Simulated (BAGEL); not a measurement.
**C4H2Mg (SMILES C#[C][Mg][C]#C): HF/6-31G(d) (density fitting with qzvpp-jkfit, spherical functions)**

Aim: the electronic atomisation energy of C4H2Mg at HF/6-31G* (density fitting with qzvpp-jkfit, spherical functions), from 4 runs. 

Program for the calculation: BAGEL 1.2.2.

15 further runs of the same task are left out: 4 that didn't finish, 11 set aside as unsound or not needed.

## Step 1: The molecule

C4H2Mg has 7 atoms, charge 0, and is taken as a singlet. As SMILES, `C#[C][Mg][C]#C`. The shape comes from GFN2-xTB, which is rough for such elements, and wasn't checked as a minimum.

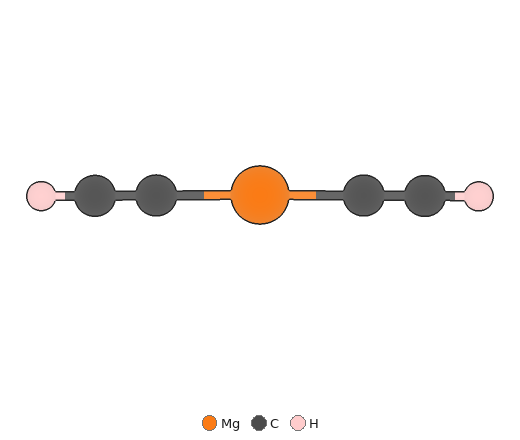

The structure, seen from a chosen angle (magnesium orange, carbon dark grey, hydrogen pink).

## Step 2: The energy at HF/6-31G(d) (density fitting with qzvpp-jkfit, spherical functions)

Input file job.json:

```json
{ "bagel" : [

{
  "title" : "molecule",
  "basis" : "6-31gs.json",
  "df_basis" : "qzvpp-jkfit",
  "angstrom" : true,
  "geometry" : [
    { "atom" : "Mg", "xyz" : [    0.007180,    0.014810,   -0.000090 ] },
    { "atom" : "C", "xyz" : [    0.004370,   -0.004050,    2.042580 ] },
    { "atom" : "C", "xyz" : [   -0.002380,   -0.018010,    3.246910 ] },
    { "atom" : "H", "xyz" : [   -0.008600,   -0.028840,    4.305490 ] },
    { "atom" : "C", "xyz" : [    0.000420,    0.014870,   -2.042440 ] },
    { "atom" : "C", "xyz" : [    0.000920,    0.011920,   -3.246860 ] },
    { "atom" : "H", "xyz" : [   -0.001900,    0.009300,   -4.305600 ] }
  ]
},
{
  "title" : "hf"
},
{
  "title" : "print",
  "file" : "orbitals.molden",
  "orbitals" : true
}

]}
```

The basis set 6-31G* is read from a file made from the Basis Set Exchange's data (not shown).

On the command line:

```sh
BAGEL_NUM_THREADS=1 BAGEL job.json > job.out
```

Standard output:

```text
* using 1 threads per process

  ===============================================================
  ===============================================================

  *** Geometry ***

  { "atom" : "Mg", "xyz" : [      0.013568,      0.027987,     -0.000170 ] },
  { "atom" : "C", "xyz" : [      0.008258,     -0.007653,      3.859917 ] },
  { "atom" : "C", "xyz" : [     -0.004498,     -0.034034,      6.135771 ] },
  { "atom" : "H", "xyz" : [     -0.016252,     -0.054500,      8.136197 ] },
  { "atom" : "C", "xyz" : [      0.000794,      0.028100,     -3.859652 ] },
  { "atom" : "C", "xyz" : [      0.001739,      0.022526,     -6.135676 ] },
  { "atom" : "H", "xyz" : [     -0.003590,      0.017574,     -8.136405 ] },

  Number of auxiliary basis functions:      448

  Since a DF basis is specified, we compute 2- and 3-index integrals:
    o Being stored without compression. Storage requirement is 0.022 GB

  Number of basis functions:       78
  Number of electrons      :       38

    * METHOD: MOLECULE                             0.14

  *** RHF ***

  === Nuclear Repulsion ===
   120.8655834802

      * DIIS with orbital gradients will be used.

  === RHF iteration (6-31gs.json) ===
      0       -351.97387774          0.01760722           0.04
      1       -352.10291862          0.00688442           0.03
      2       -352.12059406          0.00168248           0.03
      3       -352.12190661          0.00090611           0.03
      4       -352.12223317          0.00007739           0.03
      5       -352.12223918          0.00001567           0.03
      6       -352.12223942          0.00000352           0.03
      7       -352.12223943          0.00000071           0.03
      8       -352.12223944          0.00000014           0.04
      9       -352.12223944          0.00000006           0.03
     10       -352.12223944          0.00000003           0.03
     11       -352.12223944          0.00000000           0.03
    * SCF iteration converged.

    * Permanent dipole moment:
           (   -0.005905,    -0.013760,     0.000719) a.u.

    * METHOD: HF                                   0.50

    * METHOD: PRINT                                0.01

  ===============================================================
```

Wall time 0.92 s (1 thread of Intel Xeon 6975P-C (Granite Rapids), shared host); peak memory 0.097 GiB.

## Step 3: The C atom, same level

Input file calc.json:

```json
{ "bagel" : [

{
  "title" : "molecule",
  "basis" : "6-31gs.json",
  "df_basis" : "qzvpp-jkfit",
  "angstrom" : true,
  "geometry" : [
    { "atom" : "C", "xyz" : [    0.000000,    0.000000,    0.000000 ] }
  ]
},
{
  "title" : "uhf",
  "nopen" : 2
},
{
  "title" : "print",
  "file" : "orbitals.molden",
  "orbitals" : true
}

]}
```

The basis set 6-31G* is read from a file made from the Basis Set Exchange's data (not shown).

Run the same way, it converges to -37.68057 Eh (log not shown).

## Step 4: The H atom

Input file input.json:

```json
{ "bagel": [

{
  "title": "molecule",
  "basis": "6-31gs.json",
  "df_basis": "qzvpp-jkfit",
  "angstrom": "true",
  "geometry": [
    { "atom": "H", "xyz": [    0.000000,    0.000000,    0.000000 ] }
  ]
},
{
  "title": "uhf",
  "nopen": 1
},
{
  "title": "print",
  "file": "orbitals.molden",
  "orbitals": "true"
}

]}
```

The basis set 6-31G* is read from a file made from the Basis Set Exchange's data (not shown).

Run the same way, it converges to -0.49823 Eh (log not shown).

## Step 5: The Mg atom, same level

Input file input.json:

```json
{ "bagel" : [

{
  "title" : "molecule",
  "basis" : "6-31gs.json",
  "df_basis" : "qzvpp-jkfit",
  "angstrom" : "true",
  "geometry" : [
    { "atom" : "Mg", "xyz" : [    0.000000,    0.000000,    0.000000 ] }
  ]
},
{ "title" : "hf" },
{ "title" : "print", "file" : "orbitals.molden", "orbitals" : "true" }

]}
```

The basis set 6-31G* is read from a file made from the Basis Set Exchange's data (not shown).

Run the same way, it converges to -199.59522 Eh (log not shown).

## Step 6: Summary of results

Level: HF/6-31G* (density fitting with qzvpp-jkfit, spherical functions).

| quantity | value |
| --- | --- |
| molecule: total energy | -352.12224 Eh |
| molecule: dipole moment | 0.04 D |
| molecule: HOMO energy | -10.09 eV |
| molecule: LUMO energy | 1.63 eV |
| molecule: HOMO–LUMO gap | 11.72 eV |
| C atom: total energy | -37.68057 Eh |
| C atom: dipole moment | 0.00 D |
| C atom: ⟨S²⟩ | 2.005 |
| H atom: total energy | -0.49823 Eh |
| H atom: dipole moment | 0.00 D |
| H atom: ⟨S²⟩ | 0.750 |
| Mg atom: total energy | -199.59522 Eh |
| Mg atom: dipole moment | 0.00 D |
| Mg atom: HOMO energy | -6.87 eV |
| Mg atom: LUMO energy | 1.25 eV |
| Mg atom: HOMO–LUMO gap | 8.12 eV |
| electronic atomisation energy | 21.994 eV |

Taking the molecule apart into free atoms costs 21.99 eV (2122 kJ/mol), before zero-point energy and without spin-orbit coupling. Hartree–Fock lacks the correlation of the bonding pairs, which as a rule makes this value much too low; in minimal bases other errors can mask that.
